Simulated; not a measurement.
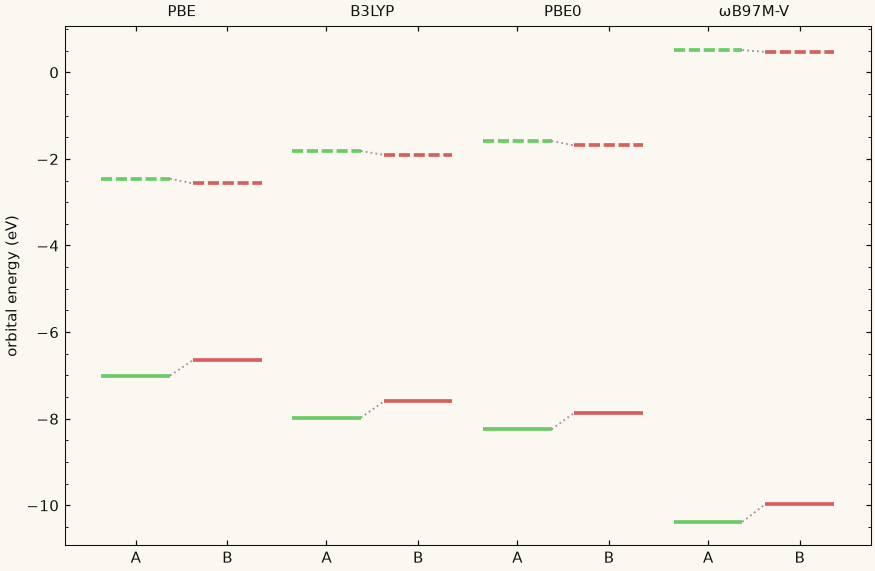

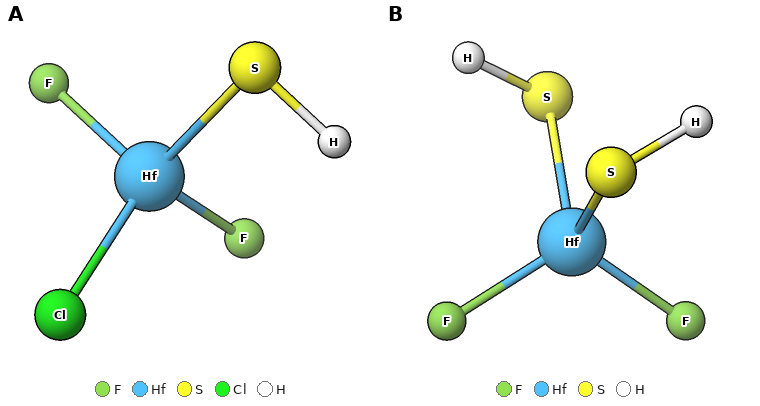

One change: A, HfHSClF₂ (SMILES [F][Hf]([F])([SH])[Cl]), becomes B, HfH₂S₂F₂ (SMILES [F][Hf]([F])([SH])[SH]). Cl on Hf is replaced by SH. HOMO (solid) and LUMO (dashed) computed in def2-TZVPP at PBE0-D4/def2-TZVP geometries, both minima by their frequencies, gas phase. Empty levels above zero depend strongly on the basis.

What does the change do to HOMO and LUMO?

PBE: the HOMO rises by 0.36 eV, the LUMO falls by 0.11 eV, and the separation goes from 4.55 to 4.08 eV. B3LYP: the HOMO rises by 0.38 eV, the LUMO falls by 0.09 eV, and the separation goes from 6.16 to 5.70 eV. PBE0: the HOMO rises by 0.38 eV, the LUMO falls by 0.10 eV, and the separation goes from 6.66 to 6.17 eV. ωB97M-V: the HOMO rises by 0.41 eV, the LUMO falls by 0.04 eV, and the separation goes from 10.90 to 10.45 eV.

Do the functionals agree on the effect?

They agree on the direction for both levels; the HOMO shift lies between 0.36 and 0.41 eV and the LUMO shift between −0.11 and −0.04 eV, while the separations themselves differ by up to 6.4 eV between functionals.

Caveats: core potentials past krypton; spin-orbit coupling is left out, and with Hf it can shift these values.
